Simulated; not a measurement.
# Dielectric response of CdF2 (110) films

How well do thin fluorite CdF2 (110) films screen a perpendicular field?

Calculated with an electronic-structure code; plane-wave DFT, LDA, built-in PAW.

## Step 1: Starting point

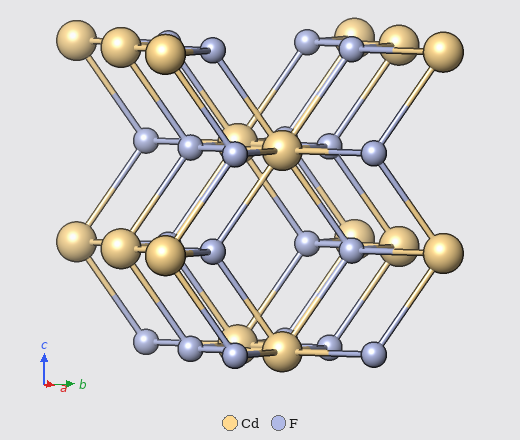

The starting structure, seen from the side, with the c axis up (cadmium orange, fluorine light blue). 2×1×1 cells are drawn. Some periodic images of atoms are drawn too.

The cell holds 12 atoms: 4 Cd and 8 F. Its edges and angles: a = 3.811 Å, b = 5.390 Å, c = 23.717 Å, α = 90.0°, β = 90.0°, γ = 90.0°. It derives from CdF2 (fluorite CdF2). Vacuum lies along c.

## Step 2: Relaxing the slab, 12 atoms, units 4

The structure is relaxed first, because levels and dipoles at a surface follow the positions of the outer atoms.

Contents of input.yaml:

```yaml
crystal:
  lattice:
    - [3.81130555, 0.0, 0.0]
    - [0.0, 5.39, 0.0]
    - [0.0, 0.0, 23.7169583259]
  atoms:
    - { symbol: Cd, position: [0.5, 0.5, 0.3794753052] }
    - { symbol: F, position: [0.0, 0.75, 0.3794753052] }
    - { symbol: F, position: [0.0, 0.25, 0.3794753052] }
    - { symbol: Cd, position: [0.0, 0.0, 0.4598251017] }
    - { symbol: F, position: [0.5, 0.25, 0.4598251017] }
    - { symbol: F, position: [0.5, 0.75, 0.4598251017] }
    - { symbol: Cd, position: [0.5, 0.5, 0.5401748983] }
    - { symbol: F, position: [0.0, 0.75, 0.5401748983] }
    - { symbol: F, position: [0.0, 0.25, 0.5401748983] }
    - { symbol: Cd, position: [0.0, 0.0, 0.6205246948] }
    - { symbol: F, position: [0.5, 0.25, 0.6205246948] }
    - { symbol: F, position: [0.5, 0.75, 0.6205246948] }
kpoints:
  mp_grid: { grid: [8, 6, 1] }
hamiltonian:
  xc: lda
scf:
  occupations: { method: fixed }
  convergence: { dr2_threshold: 1.0e-09 }
efield:
  axis: 3
  dipole_correction: true
  ramp_position: 0.97
  ramp_width: 0.06
relax:
  f_tol: 0.003
  max_steps: 100
output:
  eigenvalues: true
  write_potential: true
  write_density: true
  volumetric_format: npy
```

The run is started by

```console
$ dft run input.yaml --threads 4 --pin off --max-ram 8192MiB --backend cpu --events-out ev --progress --plain --runs-dir out
```

Numbers of over 12 decimals in the logs are rounded to 6 here.

The program printed:

```text
Engine: dft, aarch64-unknown-linux-gnu
Pseudopotentials: kind: paw
Pseudopotential: Cd, paw, valence charge 20, recommended cutoff 420 eV (normal), Cd.paw
Pseudopotential: F, paw, valence charge 7, recommended cutoff 420 eV (normal), F.paw
Functional definition: SPW92
  exchange = slater_x
  correlation = pw_c
Crystal: 12 atoms, lattice volume = 487.216 Å³
Basis set: ecut = 420 eV, 9461 PW (Γ)
Bands: 82, of which v1, the nominal top of the filled ones, is band 68 counted from 1 (67 counted from 0)
Symmetry: 4 space group operations
k-points: 20 of 48
Non-local potential: Cd, projectors of the file, l = 0: 3, l = 1: 2, l = 2: 2, l = 3: 1
Non-local potential: F, projectors of the file, l = 0: 2, l = 1: 2, l = 2: 1
PAW form: soft (Blöchl's): semilocal exchange-correlation on the pseudo side does not see the compensation charge
PAW frozen core: Cd, regenerated for the run's functional, and the local potential with it (the file was generated under x = pbe(κ = 0.804, μ = 0.219515), c = pbe(β = 0.066725))
PAW frozen core: F, regenerated for the run's functional, and the local potential with it (the file was generated under x = pbe(κ = 0.804, μ = 0.219515), c = pbe(β = 0.066725))
PAW one-centre angular grid: Cd, 590 points (default); XC on 64 Gauss nodes
PAW one-centre angular grid: F, 110 points (default); XC on 64 Gauss nodes
Initial density: superposition of atomic densities (neutral atoms: chi_scale 0, normalization atom), corrected by the library's trained network
Initial wavefunctions: pseudopotential atomic-orbital guess
Functional: x = slater, c = lda
SCF iter   1: F=—  HF=-38823.036319 eV  |F-HF|=—  |Δ(HF+E_count)|=         —  Δρ=1.29e-2  dr2=5.82e-1  ethr=1.77e-3  p=-0.000 e·Å  D=-4.20e-14 V/Å  ΔV_dip=0.00 eV  dr2_dipole=1.79e-10  V_vac-E_F(+/−)=6.88/6.88 eV  ⟨swp⟩=6.2  Hψ=6139  notcnv=0  defer=238
efield: sawtooth ramp at fractional position 0.9700 (set: `efield.ramp_position`, or a place that a band, a saddle search or an elastic batch's reference lends), width 0.0600; the density the first Hamiltonian is built on has a dipole p = -0.000 e·Å; the dipole correction subtracts the counter field D = -4.20e-14 V/Å, which shifts the + side's vacuum level by +0.00 eV against the − side's; the planar-averaged density in the ramp window peaks in size at 9.8e-7 e/Å³
preconditioner: auto → Resta (q_TF=auto, 2.206 Å⁻¹)  ε∞=2.6  [insulator: Δε(μ)=2.300 eV  Ē_g=13.622 eV  n_scr=96 (ndim 8)  ℏωp=17.2 eV  f_vac=0.661  ε∞_Penn≈2.6  vacuum switching on, ρ_ref=1.3e-2 e/Å³]
SCF iter   2: F=—  HF=-38822.881430 eV  |F-HF|=—  |Δ(HF+E_count)|=   1.55e-1  Δρ=4.71e-3  dr2=4.89e-2  ethr=4.28e-4  p=0.000 e·Å  D=1.95e-6 V/Å  ΔV_dip=-0.00 eV  dr2_dipole=1.05e-10  V_vac-E_F(+/−)=7.31/7.31 eV  ⟨swp⟩=2.0  Hψ=2980  notcnv=0  defer=240
density mixer auto → msr1: gapped (density of states about μ 0.02 of a free-electron gas's, 96 screened modes)
SCF iter   3: F=—  HF=-38822.868015 eV  |F-HF|=—  |Δ(HF+E_count)|=   1.34e-2  Δρ=1.27e-3  dr2=5.80e-3  ethr=3.60e-5  p=0.000 e·Å  D=5.69e-7 V/Å  ΔV_dip=-0.00 eV  dr2_dipole=8.47e-12  V_vac-E_F(+/−)=7.17/7.17 eV  ⟨swp⟩=2.0  Hψ=2510  notcnv=0  defer=240
SCF iter   4: F=—  HF=-38822.866735 eV  |F-HF|=—  |Δ(HF+E_count)|=   1.28e-3  Δρ=5.54e-4  dr2=9.31e-4  ethr=4.26e-6  p=-0.000 e·Å  D=-5.72e-8 V/Å  ΔV_dip=0.00 eV  dr2_dipole=2.95e-13  V_vac-E_F(+/−)=7.17/7.17 eV  ⟨swp⟩=2.0  Hψ=1949  notcnv=0  defer=240
SCF iter   5: F=—  HF=-38822.866591 eV  |F-HF|=—  |Δ(HF+E_count)|=   1.43e-4  Δρ=2.06e-4  dr2=1.34e-4  ethr=6.85e-7  p=-0.000 e·Å  D=-1.10e-7 V/Å  ΔV_dip=0.00 eV  dr2_dipole=1.72e-12  V_vac-E_F(+/−)=7.16/7.16 eV  ⟨swp⟩=2.0  Hψ=2501  notcnv=0  defer=240
SCF iter   6: F=—  HF=-38822.866563 eV  |F-HF|=—  |Δ(HF+E_count)|=   2.88e-5  Δρ=4.47e-5  dr2=9.02e-6  ethr=9.85e-8  p=-0.000 e·Å  D=-2.83e-7 V/Å  ΔV_dip=0.00 eV  dr2_dipole=2.62e-14  V_vac-E_F(+/−)=7.16/7.16 eV  ⟨swp⟩=2.0  Hψ=2489  notcnv=0  defer=222
SCF iter   7: F=—  HF=-38822.866237 eV  |F-HF|=—  |Δ(HF+E_count)|=   3.25e-4  Δρ=1.03e-5  dr2=5.14e-7  ethr=6.64e-9  p=-0.000 e·Å  D=-2.55e-7 V/Å  ΔV_dip=0.00 eV  dr2_dipole=1.54e-13  V_vac-E_F(+/−)=7.15/7.15 eV  ⟨swp⟩=2.0  Hψ=2119  notcnv=0  defer=211
SCF iter   8: F=—  HF=-38822.866238 eV  |F-HF|=—  |Δ(HF+E_count)|=   2.17e-7  Δρ=1.97e-6  dr2=1.35e-8  ethr=3.78e-10  p=-0.000 e·Å  D=-3.84e-7 V/Å  ΔV_dip=0.00 eV  dr2_dipole=3.25e-13  V_vac-E_F(+/−)=7.15/7.15 eV  ⟨swp⟩=2.0  Hψ=2176  notcnv=0  defer=211
SCF iter   9: F=—  HF=-38822.866238 eV  |F-HF|=—  |Δ(HF+E_count)|=  8.08e-10  Δρ=6.46e-7  dr2=1.26e-9  ethr=9.90e-12  p=-0.000 e·Å  D=-2.70e-7 V/Å  ΔV_dip=0.00 eV  dr2_dipole=1.89e-13  V_vac-E_F(+/−)=7.15/7.15 eV  ⟨swp⟩=2.0  Hψ=2736  notcnv=0  defer=211
SCF iter  10: F=-38822.866238 eV  HF=-38822.866238 eV  |F-HF|=4.07e-10  |Δ(HF+E_count)|=  1.46e-11  Δρ=3.28e-7  dr2=3.38e-10  ethr=1.00e-12  p=-0.000 e·Å  D=-3.25e-7 V/Å  ΔV_dip=0.00 eV  dr2_dipole=3.27e-13  V_vac-E_F(+/−)=7.15/7.15 eV  ⟨swp⟩=19.1  Hψ=11963  notcnv=0
SCF 1 converged in 10 iterations: F = -38822.866238 eV  dr2 = 3.38e-10
  greatest PAW one-centre occupation: 1.000 electrons in one spin orbital (limit 2), on the Cd atom at site 9 (counted from 0), in its partial waves of l = 0
relax step   1: F+E_penalty+E_count = -38822.86623770 eV  Δ(F+E_penalty+E_count) = +0.000e0 eV  max|allowed force component| = 1.487e0 eV/Å  Δτ_max = 0.0000 Å  (10 SCF iters, accepted)
Initial density: handed on by an earlier stage of this run
Initial wavefunctions: those handed on with the density
iter 1 solved again at ethr=2.43e-4 eV; its pass at ethr=3.10e-3 eV (dr2=3.30e-1 eV) is discarded
SCF iter   1: F=—  HF=-38823.439846 eV  |F-HF|=—  |Δ(HF+E_count)|=         —  Δρ=7.69e-3  dr2=3.26e-1  ethr=2.43e-4  p=-0.000 e·Å  D=-3.25e-7 V/Å  ΔV_dip=0.00 eV  dr2_dipole=2.15e-10  V_vac-E_F(+/−)=7.20/7.20 eV  ⟨swp⟩=1.5  Hψ=6128  notcnv=0  defer=226
efield: sawtooth ramp at fractional position 0.9700 (set: `efield.ramp_position`, or a place that a band, a saddle search or an elastic batch's reference lends), width 0.0600; the density the first Hamiltonian is built on has a dipole p = -0.000 e·Å; the dipole correction subtracts the counter field D = -3.25e-7 V/Å, which shifts the + side's vacuum level by +0.00 eV against the − side's; the planar-averaged density in the ramp window peaks in size at 1.2e-6 e/Å³
preconditioner: auto → Resta (q_TF=auto, 2.206 Å⁻¹)  ε∞=2.5  [insulator: Δε(μ)=2.883 eV  Ē_g=14.047 eV  n_scr=96 (ndim 8)  ℏωp=17.2 eV  f_vac=0.670  ε∞_Penn≈2.5  vacuum switching on, ρ_ref=1.4e-2 e/Å³]
[...]
relax step   5: F+E_penalty+E_count = -38823.42024988 eV  Δ(F+E_penalty+E_count) = +6.870e-3 eV  max|allowed force component| = 1.421e-1 eV/Å  Δτ_max = 0.0424 Å  (9 SCF iters, rejected (line search))
SCF iter   1: F=—  HF=-38823.431494 eV  |F-HF|=—  |Δ(HF+E_count)|=         —  Δρ=1.52e-3  dr2=8.90e-3  ethr=6.15e-5  p=-0.000 e·Å  D=-1.53e-5 V/Å  ΔV_dip=0.00 eV  dr2_dipole=9.16e-10  V_vac-E_F(+/−)=7.81/7.81 eV  ⟨swp⟩=3.4  Hψ=3224  notcnv=0  defer=240
efield: sawtooth ramp at fractional position 0.9700 (set: `efield.ramp_position`, or a place that a band, a saddle search or an elastic batch's reference lends), width 0.0600; the density the first Hamiltonian is built on has a dipole p = -0.000 e·Å; the dipole correction subtracts the counter field D = -1.53e-5 V/Å, which shifts the + side's vacuum level by +0.00 eV against the − side's; the planar-averaged density in the ramp window peaks in size at 1.1e-6 e/Å³
preconditioner: auto → Resta (q_TF=auto, 2.206 Å⁻¹)  ε∞=2.4  [insulator: Δε(μ)=2.916 eV  Ē_g=14.286 eV  n_scr=96 (ndim 8)  ℏωp=17.2 eV  f_vac=0.673  ε∞_Penn≈2.4  vacuum switching on, ρ_ref=1.5e-2 e/Å³]
SCF iter   2: F=—  HF=-38823.428740 eV  |F-HF|=—  |Δ(HF+E_count)|=   2.75e-3  Δρ=7.76e-4  dr2=2.11e-3  ethr=6.54e-6  p=-0.000 e·Å  D=-7.94e-6 V/Å  ΔV_dip=0.00 eV  dr2_dipole=2.52e-10  V_vac-E_F(+/−)=7.76/7.76 eV  ⟨swp⟩=2.0  Hψ=2306  notcnv=0  defer=240  κ⁻¹=1.0e0(r=1)
density mixer auto → broyden: gapped, where msr1 would fit the directions that read negative (density of states about μ 0.01 of a free-electron gas's, 96 screened modes)
SCF iter   3: F=—  HF=-38823.428130 eV  |F-HF|=—  |Δ(HF+E_count)|=   6.10e-4  Δρ=3.11e-4  dr2=3.64e-4  ethr=1.55e-6  p=-0.000 e·Å  D=-2.41e-6 V/Å  ΔV_dip=0.00 eV  dr2_dipole=2.04e-11  V_vac-E_F(+/−)=7.75/7.75 eV  ⟨swp⟩=2.0  Hψ=2377  notcnv=0  defer=240  κ⁻¹=3.7e-1(r=2)
SCF iter   4: F=—  HF=-38823.428045 eV  |F-HF|=—  |Δ(HF+E_count)|=   8.47e-5  Δρ=8.05e-5  dr2=2.09e-5  ethr=2.68e-7  p=-0.000 e·Å  D=-3.90e-7 V/Å  ΔV_dip=0.00 eV  dr2_dipole=3.82e-14  V_vac-E_F(+/−)=7.73/7.73 eV  ⟨swp⟩=2.0  Hψ=2083  notcnv=0  defer=231  κ⁻¹=9.2e-3(r=3)
SCF iter   5: F=—  HF=-38823.428051 eV  |F-HF|=—  |Δ(HF+E_count)|=   5.90e-6  Δρ=2.22e-5  dr2=1.31e-6  ethr=1.54e-8  p=-0.000 e·Å  D=-9.19e-8 V/Å  ΔV_dip=0.00 eV  dr2_dipole=4.35e-13  V_vac-E_F(+/−)=7.73/7.73 eV  ⟨swp⟩=2.0  Hψ=2276  notcnv=0  defer=199  κ⁻¹=8.5e-4(r=4)
SCF iter   6: F=—  HF=-38823.427720 eV  |F-HF|=—  |Δ(HF+E_count)|=   3.31e-4  Δρ=8.91e-6  dr2=1.93e-7  ethr=9.62e-10  p=0.000 e·Å  D=9.36e-8 V/Å  ΔV_dip=-0.00 eV  dr2_dipole=6.54e-17  V_vac-E_F(+/−)=7.73/7.73 eV  ⟨swp⟩=2.1  Hψ=2289  notcnv=0  defer=194  κ⁻¹=1.2e-4(r=5)
SCF iter   7: F=—  HF=-38823.427720 eV  |F-HF|=—  |Δ(HF+E_count)|=   6.80e-8  Δρ=3.02e-6  dr2=1.84e-8  ethr=1.42e-10  p=0.000 e·Å  D=1.34e-7 V/Å  ΔV_dip=-0.00 eV  dr2_dipole=4.75e-14  V_vac-E_F(+/−)=7.73/7.73 eV  ⟨swp⟩=2.4  Hψ=2300  notcnv=0  defer=194  κ⁻¹=1.3e-5(r=6)
SCF iter   8: F=—  HF=-38823.427720 eV  |F-HF|=—  |Δ(HF+E_count)|=   9.47e-9  Δρ=8.68e-7  dr2=2.09e-9  ethr=1.35e-11  p=0.000 e·Å  D=1.93e-7 V/Å  ΔV_dip=-0.00 eV  dr2_dipole=1.15e-13  V_vac-E_F(+/−)=7.73/7.73 eV  ⟨swp⟩=2.1  Hψ=2159  notcnv=0  defer=194  κ⁻¹=6.6e-7(r=7)
SCF iter   9: F=-38823.427720 eV  HF=-38823.427720 eV  |F-HF|=2.04e-10  |Δ(HF+E_count)|=  9.68e-10  Δρ=1.86e-7  dr2=9.23e-11  ethr=1.00e-12  p=0.000 e·Å  D=3.10e-7 V/Å  ΔV_dip=-0.00 eV  dr2_dipole=8.19e-16  V_vac-E_F(+/−)=7.73/7.73 eV  ⟨swp⟩=16.4  Hψ=11015  notcnv=0
SCF 6 converged in 9 iterations: F = -38823.427720 eV  dr2 = 9.23e-11
relax step   6: F+E_penalty+E_count = -38823.42772032 eV  Δ(F+E_penalty+E_count) = -6.009e-4 eV  max|allowed force component| = 1.732e-3 eV/Å  Δτ_max = 0.0085 Å  (9 SCF iters, accepted)
WARN: The output density's exchange-correlation potential varies sharply where the density is thin. Do not read a vacuum level from v_tot or v_xc, or from such a field of the output density. On a cell that repeats whose density bears no net charge and no dipole along the vacuum's axis use v_es (v_loc + v_h of the components); under efield.dipole_correction with no amplitude use v_es + v_field, which holds any externa [...]
SCF converged after 9 iterations
Stability not checked: this state was not tested for a lower state beside it, because the mixer in use, unlike msr1, does not test its closes by its own steps (another_mixer; see scf.mixing.algorithm and scf.lower_state_search)
Free energy (F): -38823.427720 eV
Harris-Foulkes:  -38823.427720 eV  (|F-HF|=2.04e-10)
Internal energy: -38823.427720 eV  (E = F + TS)
E sigma→0 (E₀):  -38823.427720 eV
Fermi energy:    -3.252390 eV
Dipole field:    D = 0.000000 V/Å  (p = 0.000001 e·Å, saw-weighted, corrected)
Work function:   Φ+ = 7.7311 eV   Φ− = 7.7311 eV
Levels:          The Fermi level and band energies are counted from a zero that moves with the ramp; work functions are not
--- Per-component energies (eV) ---
  E_band       = -3266.417095
  E_kinetic    = 3658.405969
  E_local      = -176648.282820  (includes V_loc(G=0)·N_el)
  E_nonlocal   = 783.405755
  E_hartree    = 86671.946389
  E_xc         = -1318.200610
  E_vxc        = -1683.102583  (∫ρ·V_xc dr)
  E_paw        = -17301.271927  (= ΣΔE_a)
  E_vpaw       = -2720.750766  (= ΣTr[D̂ρ^β])
  E_aug_tail   = 0.016172  (compensation charges beyond the density's cutoff)
  E_efield     = 0.000000  (sawtooth field / dipole correction)
  E_vefield    = -0.000000  (∫n·V_field dr)
  E_ewald      = 65326.581063
  E_core_change = 3.972289  (= ΣΔE_core)
  E_smearing   = -0.000000  (= −TS)
  E_closure    = -0.000000  (closes the sum)
  Σ components = -38823.427720   (vs F -38823.427720, Δ=0.00e0)
--- Forces (eV/Å), atoms counted from 1 ---
  atom   1  Cd     0.00000000     0.00000000     0.00172450
  atom   2  F      0.00000000    -0.00114750    -0.00118626
  atom   3  F      0.00000000     0.00114750    -0.00118626
  atom   4  Cd     0.00000000     0.00000000    -0.00042783
  atom   5  F      0.00000000    -0.00139999    -0.00040440
  atom   6  F      0.00000000     0.00139999    -0.00040440
  atom   7  Cd     0.00000000     0.00000000     0.00040926
  atom   8  F      0.00000000    -0.00139354     0.00039254
  atom   9  F      0.00000000     0.00139354     0.00039254
  atom  10  Cd     0.00000000     0.00000000    -0.00167754
  atom  11  F      0.00000000    -0.00115964     0.00113874
  atom  12  F      0.00000000     0.00115964     0.00113874
  max |Σ_I F_I| component: 9.04e-5 eV/Å
--- Band table (eV; the first three rows and the last of 20) ---
  k-point 0: bands = [... 64 lower, -3.5758, -3.5746, -3.4914, -3.4388, -0.3601, 0.5947, 2.4075, 4.0212, ... 10 higher]
  k-point 1: bands = [... 64 lower, -3.6386, -3.5917, -3.5864, -3.5254, -0.0820, 0.7588, 2.4758, 3.7969, ... 10 higher]
  k-point 2: bands = [... 64 lower, -3.7581, -3.6979, -3.6185, -3.6111, 0.5592, 1.1069, 2.5572, 3.0555, ... 10 higher]
  k-point 19: bands = [... 64 lower, -3.8991, -3.8991, -3.5662, -3.5661, 2.8253, 2.8253, 4.0555, 4.0556, ... 10 higher]
--- Relaxed structure (6 steps of the walk, 5 accepted, 0 SCFs on fresh bases) ---
  F+E_penalty+E_count = -38823.42772032 eV   max|allowed force component| = 1.732e-3 eV/Å
  atoms:
    - { symbol: Cd, position: [0.500000, 0.500000, 0.391733] }
    - { symbol: F, position: [0, 0.732022, 0.382763] }
    - { symbol: F, position: [0, 0.267978, 0.382763] }
    - { symbol: Cd, position: [0, 0, 0.456005] }
    - { symbol: F, position: [0.500000, 0.242560, 0.463678] }
    - { symbol: F, position: [0.500000, 0.757440, 0.463678] }
    - { symbol: Cd, position: [0.500000, 0.500000, 0.543995] }
    - { symbol: F, position: [0, 0.742559, 0.536322] }
    - { symbol: F, position: [0, 0.257441, 0.536322] }
    - { symbol: Cd, position: [0, 0, 0.608267] }
    - { symbol: F, position: [0.500000, 0.232021, 0.617236] }
    - { symbol: F, position: [0.500000, 0.767979, 0.617236] }
```

The job ended after 2.3 min (4 threads of Arm Neoverse V1, shared host; peak memory 1.4 GiB).

Step by step:

| step | energy less that of the first step (eV) | largest force component (eV/Å) |
| --- | --- | --- |
| 1 | 0.0000 | 1.4869 |
| 2 | -0.4843 | 0.4282 |
| 3 | -0.5496 | 0.2449 |
| 4 | -0.5609 | 0.0414 |
| 5 | -0.5540 | 0.1421 |
| 6 | -0.5615 | 0.0017 |

Relaxation step 5 was tried and not accepted.

Forces are held to the 4 operations that the run works with; a distortion that breaks them can't arise in this run.

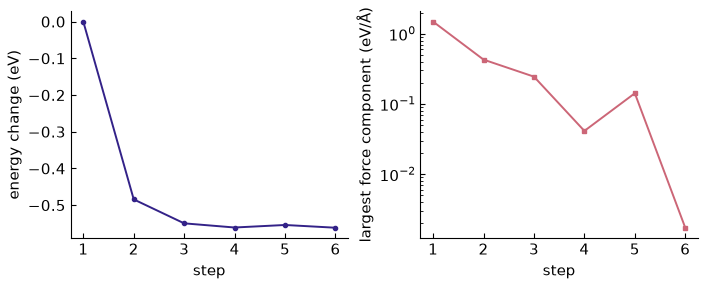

Energy and largest force along the relaxation.

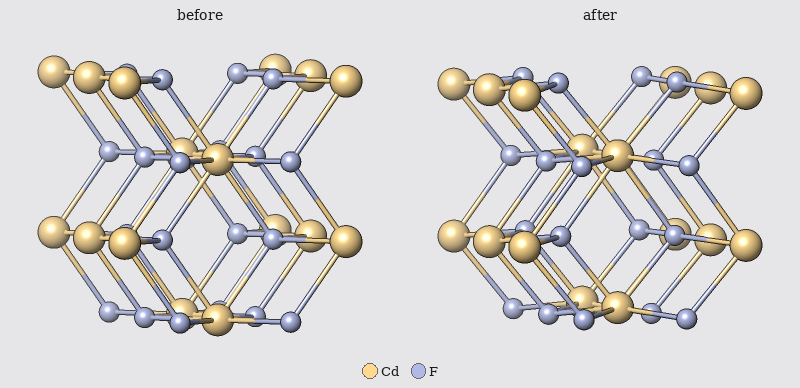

Before and after, at one scale.

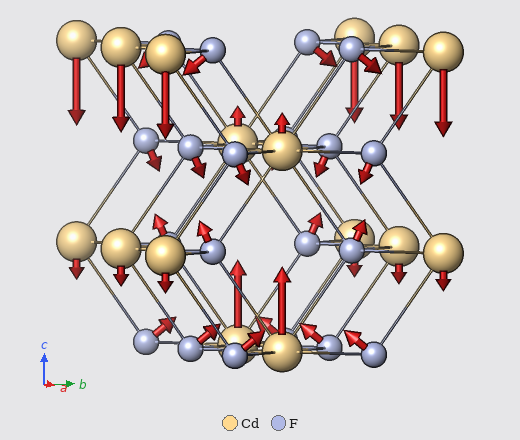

Displacements in the relaxation, exaggerated; the longest in the cell stands for 0.29 Å. 2×1×1 cells are drawn. Some periodic images of atoms are drawn too.

The atoms that moved most (Å):

| atom | dx | dy | dz | length |
| --- | --- | --- | --- | --- |
| Cd10 | 0.000 | 0.000 | -0.291 | 0.291 |
| Cd1 | 0.000 | 0.000 | 0.291 | 0.291 |
| F11 | 0.000 | -0.097 | -0.078 | 0.124 |
| F12 | 0.000 | 0.097 | -0.078 | 0.124 |
| F2 | 0.000 | -0.097 | 0.078 | 0.124 |
| F3 | 0.000 | 0.097 | 0.078 | 0.124 |
| F5 | 0.000 | -0.040 | 0.091 | 0.100 |
| F6 | 0.000 | 0.040 | 0.091 | 0.100 |

Numbers from this step:

```yaml
gap_on_the_k_mesh: 2.892 eV
dipole_along_the_normal: 7.69e-7 e·Å
ionisation_energy_upper_face: 7.731 eV
electron_affinity_upper_face: 4.839 eV
```

Running mean over 1.906 Å of the planar mean; the ramp of the sawtooth is left out. The electron's electrostatic potential energy less the highest filled level by z:

| z (Å) | electron's electrostatic potential energy less the highest filled level (eV) |
| --- | --- |
| 3 | 7.73 |
| 4 | 7.73 |
| 5 | 7.73 |
| 6 | 7.73 |
| 7 | 7.66 |
| 8 | 5.44 |
| 9 | 0.784 |
| 10 | -0.799 |
| 11 | 0.0742 |
| 12 | 0.220 |
| 13 | -0.356 |
| 14 | -0.614 |
| 15 | 1.65 |
| 16 | 6.75 |
| 17 | 7.71 |
| 18 | 7.73 |
| 19 | 7.73 |
| 20 | 7.73 |

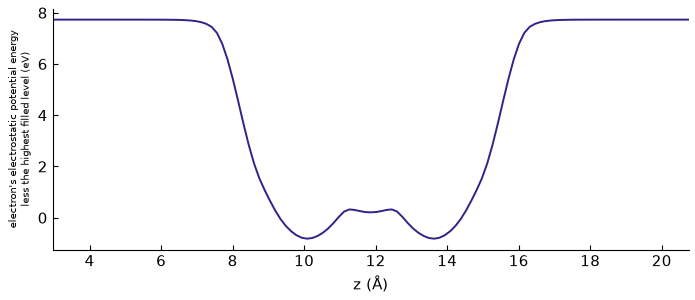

Electron's electrostatic potential energy less the highest filled level against z.

The relaxation took 6 steps and lowered the energy by 0.56 eV; the largest force on the free atoms ends at 0.0017 eV/Å.

The gap is 2.89 eV, with the valence edge 7.73 eV and the conduction edge 4.84 eV under the upper vacuum level.

[end of part 1 of 4]

[Logs are printed without paths, hosts, clocks, repeated set-up lines and the standing remarks that a program may print on its own settings, such as how far it seeks lower states.]

[Hosts, paths, dates, database ids (printed as entryN), source tags and the programs' standing remarks are cut or masked in the printed files.]

[Maps of the electrostatic potential energy from the program leave out the sawtooth potential of an applied field or a dipole correction, so their vacuum need not be flat; planar profiles and work functions include it.]
